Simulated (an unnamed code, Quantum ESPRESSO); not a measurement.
# Ta2CS2 MXene, 1 layer: simulated STM images, part 2 of 4

Aim: filled- and empty-state images of Ta2CS2 MXene, 1 layer in the Tersoff-Hamann picture.

Quantum ESPRESSO 7.5; plane-wave DFT, LDA, GBRV ultrasoft pseudopotentials; geometry and cross-check by the unnamed code with PAW datasets.

So far. Step 2 (Relaxation with the unnamed code): The relaxation lowers the energy by 79 meV an atom.

## (3) Self-consistent run

Both faces are alike, so no dipole correction is needed.

Level of this step: plane-wave DFT, LDA, GBRV ultrasoft pseudopotentials (Quantum ESPRESSO 7.5).

The input, scf.in:

```
&control
  prefix = 'scf'
  outdir = './out'
  pseudo_dir = './pseudo'
  calculation = 'scf'
  tprnfor = .true.
/
&system
  ibrav = 0
  nat = 5
  ntyp = 3
  ecutwfc = 40
  ecutrho = 200
  occupations = 'smearing'
  smearing = 'gaussian'
  degauss = 0.01
/
&electrons
  conv_thr = 1e-07
  mixing_beta = 0.4
  electron_maxstep = 120
  mixing_mode = 'local-TF'
/
ATOMIC_SPECIES
  S   32.0600  s_lda_v1.4.uspp.F.UPF
  Ta  180.9479  ta_lda_v1.uspp.F.UPF
  C   12.0110  c_lda_v1.2.uspp.F.UPF
CELL_PARAMETERS angstrom
  3.22607999997639 0.00000000000000 0.00000000000000
  -1.61303999998819 2.79386723462045 0.00000000000000
  0.00000000000000 0.00000000000000 22.11639807580000
ATOMIC_POSITIONS crystal
  S   0.333333333333 0.666666666667 0.371156468407
  Ta  0.666666666667 0.333333333333 0.445661094943
  C   -0.000000000000 0.000000000000 0.500000000000
  Ta  0.333333333333 0.666666666667 0.554338905057
  S   0.666666666667 0.333333333333 0.628843531593
K_POINTS automatic
  12 12 1 0 0 0
```

Run with:

```bash
OMP_NUM_THREADS=1 mpirun -n 4 pw.x -nk 4 -in scf.in > scf.out
```

What it wrote:

```text
Program PWSCF v.7.5 starts
[citation notice left out]

     Parallel version (MPI & OpenMP), running on       4 processor cores
     Number of MPI processes:                 4
     Threads/MPI process:                     1

     MPI processes distributed on     1 nodes
[...]
Current dimensions of program PWSCF are:
     Max number of different atomic species (ntypx) = 10
     Max number of k-points (npk) =  40000
     Max angular momentum in pseudopotentials (lmaxx) =  4
     Message from routine setup:
     using ibrav=0 with symmetry is DISCOURAGED, use correct ibrav instead

     K-points division:     npool     =       4
     Subspace diagonalization in iterative solution of the eigenvalue problem:
     a serial algorithm will be used

     G-vector sticks info
     --------------------
     sticks:   dense  smooth     PW     G-vecs:    dense   smooth      PW
     Sum         511     421    121                64275    46093    7797

     Using Slab Decomposition

     bravais-lattice index     =            0
     lattice parameter (alat)  =       6.0964  a.u.
     unit-cell volume          =    1345.2156 (a.u.)^3
     number of atoms/cell      =            5
     number of atomic types    =            3
     number of electrons       =        42.00
     number of Kohn-Sham states=           25
     kinetic-energy cutoff     =      40.0000  Ry
     charge density cutoff     =     200.0000  Ry
     scf convergence threshold =      1.0E-07
     mixing beta               =       0.4000
     number of iterations used =            8  local-TF  mixing
     Exchange-correlation= SLA  PZ   NOGX NOGC
                           (   1   1   0   0   0   0   0)

     celldm(1)=   6.096408  celldm(2)=   0.000000  celldm(3)=   0.000000
     celldm(4)=   0.000000  celldm(5)=   0.000000  celldm(6)=   0.000000

     crystal axes: (cart. coord. in units of alat)
               a(1) = (   1.000000   0.000000   0.000000 )
               a(2) = (  -0.500000   0.866025   0.000000 )
               a(3) = (   0.000000   0.000000   6.855502 )

     reciprocal axes: (cart. coord. in units 2 pi/alat)
               b(1) = (  1.000000  0.577350 -0.000000 )
               b(2) = (  0.000000  1.154701  0.000000 )
               b(3) = (  0.000000 -0.000000  0.145868 )

     PseudoPot. # 1 for S  read from file:
     ./pseudo/s_lda_v1.4.uspp.F.UPF
     Pseudo is Ultrasoft + core correction, Zval =  6.0
     Generated by new atomic code, or converted to UPF format
     Using radial grid of  907 points,  6 beta functions with:
                l(1) =   0
                l(2) =   0
                l(3) =   1
                l(4) =   1
                l(5) =   2
                l(6) =   2
     Q(r) pseudized with  8 coefficients,  rinner =    1.300   1.300   1.300
                                                       1.300   1.300

     PseudoPot. # 2 for Ta read from file:
     ./pseudo/ta_lda_v1.uspp.F.UPF
     Pseudo is Ultrasoft + core correction, Zval = 13.0
     Generated by new atomic code, or converted to UPF format
     Using radial grid of  921 points,  7 beta functions with:
                l(1) =   0
                l(2) =   0
                l(3) =   1
                l(4) =   1
                l(5) =   2
                l(6) =   2
                l(7) =   3
     Q(r) pseudized with  6 coefficients,  rinner =    1.300   1.300   1.300
                                                       1.300   1.300   1.300
                                                       1.300

     PseudoPot. # 3 for C  read from file:
     ./pseudo/c_lda_v1.2.uspp.F.UPF
     Pseudo is Ultrasoft + core correction, Zval =  4.0
     Generated by new atomic code, or converted to UPF format
     Using radial grid of  721 points,  4 beta functions with:
                l(1) =   0
                l(2) =   0
                l(3) =   1
                l(4) =   1
     Q(r) pseudized with  8 coefficients,  rinner =    1.100   1.100   1.100

     atomic species   valence    mass     pseudopotential
     S                 6.00    32.06000     S ( 1.00)
     Ta               13.00   180.94790     Ta( 1.00)
     C                 4.00    12.01100     C ( 1.00)

     12 Sym. Ops., with inversion, found

   Cartesian axes

     site n.     atom                  positions (alat units)
         1        S      tau(   1) = (  -0.0000000   0.5773503   2.5444639  )
         2        Ta     tau(   2) = (   0.5000000   0.2886751   3.0552306  )
         3        C      tau(   3) = (   0.0000000   0.0000000   3.4277510  )
         4        Ta     tau(   4) = (  -0.0000000   0.5773503   3.8002715  )
         5        S      tau(   5) = (   0.5000000   0.2886751   4.3110381  )

     number of k points=    19  Gaussian smearing, width (Ry)=  0.0100
                       cart. coord. in units 2pi/alat
        k(    1) = (   0.0000000   0.0000000   0.0000000), wk =   0.0138889
        k(    2) = (   0.0000000   0.0962250   0.0000000), wk =   0.0833333
        k(    3) = (   0.0000000   0.1924501   0.0000000), wk =   0.0833333
        k(    4) = (   0.0000000   0.2886751   0.0000000), wk =   0.0833333
        k(    5) = (   0.0000000   0.3849002   0.0000000), wk =   0.0833333
        k(    6) = (   0.0000000   0.4811252   0.0000000), wk =   0.0833333
        k(    7) = (   0.0000000  -0.5773503   0.0000000), wk =   0.0416667
        k(    8) = (   0.0833333   0.1443376   0.0000000), wk =   0.0833333
        k(    9) = (   0.0833333   0.2405626   0.0000000), wk =   0.1666667
        k(   10) = (   0.0833333   0.3367877   0.0000000), wk =   0.1666667
[...]
k(   19) = (   0.3333333   0.5773503   0.0000000), wk =   0.0277778

     Dense  grid:    64275 G-vectors     FFT dimensions: (  27,  27, 192)

     Smooth grid:    46093 G-vectors     FFT dimensions: (  25,  25, 180)

     Initial potential from superposition of free atoms

     starting charge      41.9981, renormalised to      42.0000

     negative rho (up, down):  1.772E-01 0.000E+00
     Starting wfcs are   38 randomized atomic wfcs

     Self-consistent Calculation

     iteration #  1     ecut=    40.00 Ry     beta= 0.40
     Davidson diagonalization with overlap
     ethr =  1.00E-02,  avg # of iterations =  2.0

     negative rho (up, down):  1.776E-01 0.000E+00

     total energy              =    -343.91703650 Ry
     estimated scf accuracy    <       0.78541340 Ry

     iteration #  2     ecut=    40.00 Ry     beta= 0.40
[...]
negative rho (up, down):  1.808E-01 0.000E+00

[...]
total energy              =    -343.84743653 Ry
     estimated scf accuracy    <       0.28811660 Ry

     iteration #  3     ecut=    40.00 Ry     beta= 0.40
[...]
negative rho (up, down):  1.854E-01 0.000E+00

[...]
total energy              =    -343.90500004 Ry
     estimated scf accuracy    <       0.04874827 Ry

     iteration #  4     ecut=    40.00 Ry     beta= 0.40
[...]
negative rho (up, down):  1.932E-01 0.000E+00

[...]
total energy              =    -343.90434814 Ry
     estimated scf accuracy    <       0.03043773 Ry

     iteration #  5     ecut=    40.00 Ry     beta= 0.40
[...]
negative rho (up, down):  1.882E-01 0.000E+00

[...]
total energy              =    -343.90710344 Ry
     estimated scf accuracy    <       0.01013435 Ry

     iteration #  6     ecut=    40.00 Ry     beta= 0.40
[...]
negative rho (up, down):  1.873E-01 0.000E+00

[...]
total energy              =    -343.90809447 Ry
     estimated scf accuracy    <       0.00554301 Ry

     iteration #  7     ecut=    40.00 Ry     beta= 0.40
[...]
negative rho (up, down):  1.873E-01 0.000E+00

[...]
total energy              =    -343.90872866 Ry
     estimated scf accuracy    <       0.00147301 Ry

     iteration #  8     ecut=    40.00 Ry     beta= 0.40
[...]
negative rho (up, down):  1.865E-01 0.000E+00

[...]
total energy              =    -343.90846334 Ry
     estimated scf accuracy    <       0.00110461 Ry

     iteration #  9     ecut=    40.00 Ry     beta= 0.40
[...]
negative rho (up, down):  1.885E-01 0.000E+00

[...]
total energy              =    -343.90836103 Ry
     estimated scf accuracy    <       0.00052725 Ry

     iteration # 10     ecut=    40.00 Ry     beta= 0.40
[...]
c_bands:  1 eigenvalues not converged
[...]
negative rho (up, down):  1.901E-01 0.000E+00

[...]
total energy              =    -343.90844290 Ry
     estimated scf accuracy    <       0.00056761 Ry

     iteration # 11     ecut=    40.00 Ry     beta= 0.40
[...]
negative rho (up, down):  1.895E-01 0.000E+00

[...]
total energy              =    -343.90848986 Ry
     estimated scf accuracy    <       0.00007321 Ry

     iteration # 12     ecut=    40.00 Ry     beta= 0.40
[...]
negative rho (up, down):  1.883E-01 0.000E+00

[...]
total energy              =    -343.90851200 Ry
     estimated scf accuracy    <       0.00003486 Ry

     iteration # 13     ecut=    40.00 Ry     beta= 0.40
[...]
negative rho (up, down):  1.884E-01 0.000E+00

[...]
total energy              =    -343.90851798 Ry
     estimated scf accuracy    <       0.00002347 Ry

     iteration # 14     ecut=    40.00 Ry     beta= 0.40
[...]
negative rho (up, down):  1.884E-01 0.000E+00

[...]
total energy              =    -343.90852082 Ry
     estimated scf accuracy    <       0.00000090 Ry

     iteration # 15     ecut=    40.00 Ry     beta= 0.40
[...]
negative rho (up, down):  1.883E-01 0.000E+00

[...]
total energy              =    -343.90852160 Ry
     estimated scf accuracy    <       0.00000099 Ry

     iteration # 16     ecut=    40.00 Ry     beta= 0.40
[...]
negative rho (up, down):  1.883E-01 0.000E+00

[...]
total energy              =    -343.90852160 Ry
     estimated scf accuracy    <       0.00000032 Ry

     iteration # 17     ecut=    40.00 Ry     beta= 0.40
[...]
negative rho (up, down):  1.883E-01 0.000E+00

[...]
total energy              =    -343.90852158 Ry
     estimated scf accuracy    <       0.00000017 Ry

     iteration # 18     ecut=    40.00 Ry     beta= 0.40
[...]
negative rho (up, down):  1.883E-01 0.000E+00

[...]
End of self-consistent calculation

          k = 0.0000 0.0000 0.0000 (  5713 PWs)   bands (ev):

   -66.8305 -66.7935 -33.6018 -33.2032 -33.2032 -33.1454 -33.1364 -33.1364
   -12.8772 -12.2384 -10.1524  -5.6591  -3.1301  -3.1301  -2.3767  -0.5850
    -0.3597  -0.3597   1.0953   1.0953   1.3901   1.6248   1.6248   3.4922
     3.4923

          k = 0.0000 0.0962 0.0000 (  5735 PWs)   bands (ev):

   -66.8284 -66.7926 -33.5936 -33.2460 -33.2136 -33.1629 -33.1397 -33.1340
   -12.7469 -12.1569 -10.1465  -5.4947  -3.4771  -3.0663  -2.0426  -1.2000
    -0.3278  -0.2103   0.3870   0.6178   1.1636   2.0011   2.0550   3.4654
     3.6787

          k = 0.0000 0.1925 0.0000 (  5713 PWs)   bands (ev):

   -66.8227 -66.7901 -33.5732 -33.3390 -33.2401 -33.2296 -33.1498 -33.1272
   -12.3808 -11.9296 -10.1321  -5.0429  -3.8928  -2.9227  -2.0989  -1.7161
    -0.9231  -0.3859  -0.1759   0.2203   0.6537   2.3010   2.4365   3.5100
     4.1654

          k = 0.0000 0.2887 0.0000 (  5729 PWs)   bands (ev):

   -66.8147 -66.7871 -33.5603 -33.4516 -33.3030 -33.2747 -33.1658 -33.1315
   -11.8579 -11.6079 -10.0951  -4.6119  -3.9595  -2.8413  -2.8270  -2.3498
    -1.4871  -0.5839  -0.4848   0.0272   0.1504   2.7102   2.8788   3.4398
     4.3448

          k = 0.0000 0.3849 0.0000 (  5750 PWs)   bands (ev):

   -66.8060 -66.7846 -33.5987 -33.5427 -33.3329 -33.3075 -33.1830 -33.1454
   -11.3401 -11.2768  -9.9478  -4.9055  -3.6623  -3.1791  -2.9275  -2.8653
    -2.0231  -0.6602  -0.6503  -0.4562   0.1557   3.2148   3.3791   3.5703
     4.7739

          k = 0.0000 0.4811 0.0000 (  5746 PWs)   bands (ev):

   -66.7988 -66.7836 -33.6662 -33.5959 -33.3307 -33.3168 -33.1960 -33.1650
   -11.1233 -10.9392  -9.6187  -5.5617  -3.9106  -3.0990  -2.9607  -2.8170
    -2.3742  -0.8360  -0.6865  -0.5868   0.2230   3.1610   4.0684   4.3004
     4.9646

[...]
the Fermi energy is     1.7361 ev

!    total energy              =    -343.90852156 Ry
     estimated scf accuracy    <       0.00000004 Ry
     smearing contrib. (-TS)   =      -0.00126260 Ry
     internal energy E=F+TS    =    -343.90725896 Ry

     The total energy is F=E-TS. E is the sum of the following terms:
     one-electron contribution =   -2446.06287435 Ry
     hartree contribution      =    1223.94883276 Ry
     xc contribution           =    -104.65944364 Ry
     ewald contribution        =     982.86622627 Ry

     convergence has been achieved in  18 iterations

     negative rho (up, down):  1.883E-01 0.000E+00

     Forces acting on atoms (cartesian axes, Ry/au):

     atom    1 type  1   force =    -0.00000000   -0.00000000    0.02179288
     atom    2 type  2   force =     0.00000000    0.00000000    0.00873480
     atom    3 type  3   force =     0.00000000    0.00000000    0.00000000
     atom    4 type  2   force =    -0.00000000   -0.00000000   -0.00873480
     atom    5 type  1   force =     0.00000000    0.00000000   -0.02179288

     Total force =     0.033203     Total SCF correction =     0.000806

[...]
=------------------------------------------------------------------------------=
   JOB DONE.
=------------------------------------------------------------------------------=
```

This step gave:

| Item | Value |
| --- | --- |
| free energy | -4679.1138 eV |
| energy at zero smearing | -4679.1052 eV |
| Fermi energy | 1.736 eV |

## (4) Potential by pp.x

The electrostatic potential (plot_num = 11) is written and averaged over planes.

The input, pot.in:

```
&inputpp
  prefix = 'scf'
  outdir = './out'
  filplot = 'pot.dat'
  plot_num = 11
/
```

Run with:

```bash
OMP_NUM_THREADS=1 mpirun -n 4 pp.x -in pot.in > pot.out
```

What it wrote:

```text
[banner, memory and clock lines left out]
Program POST-PROC v.7.5 starts

          URL

     ./out/scf.save/

     IMPORTANT: XC functional enforced from input :
     Exchange-correlation= PZ
                           (   1   1   0   0   0   0   0)
     Any further DFT definition will be discarded
     Please, verify this is what you really want

     negative rho (up, down):  1.883E-01 0.000E+00

     Calling punch_plot, plot_num =  11
     Writing data to file  pot.dat
     Message from routine chdens:
     namelist plot not found or invalid, exiting
```

This step gave:

* work function of the upper face: 5.542 eV
* slope of the potential above: 4.29e-5 eV/Å
* upper vacuum line continued to the top atoms, over the Fermi level: 5.542 eV
* work function of the lower face: 5.542 eV
* slope of the potential below: -3.50e-5 eV/Å
* lower vacuum line continued to the bottom atoms, over the Fermi level: 5.542 eV

Electrostatic potential energy of an electron; zero at the Fermi level. Potential energy, planar mean against z:

```
z (Å)  potential energy, planar mean (eV)
    0                                5.54
    2                                5.54
    4                                5.54
    6                                5.50
    8                               -11.0
   10                               -7.57
   12                               -7.64
   14                               -12.6
   16                                5.48
   18                                5.54
   20                                5.54
   22                                5.54
```

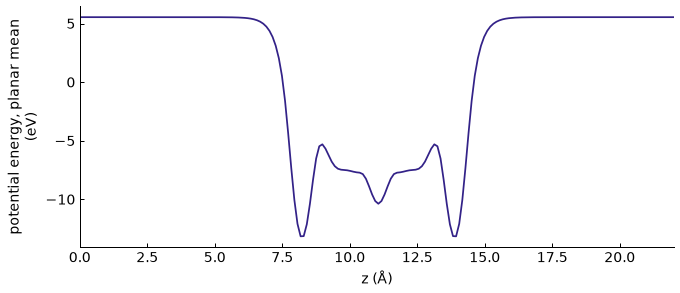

Potential energy, planar mean, plotted against z.

The vacuum is flat to 0.1 meV/Å, so its level is well defined. Inside the slab the curve depends on the local part of the pseudopotentials; only the vacuum level has a meaning of its own.

(Part 2 of 4 ends here.)

[Logs are printed without paths, hosts, clocks, repeated set-up lines and the standing remarks that a program may print on its own settings, such as how far it seeks lower states.]

[Hosts, paths, dates, database ids (printed as entryN), source tags and the programs' standing remarks are cut or masked in the printed files.]

[Maps of the electrostatic potential energy from the unnamed code leave out the sawtooth potential of an applied field or a dipole correction, so their vacuum need not be flat; planar profiles and work functions include it.]
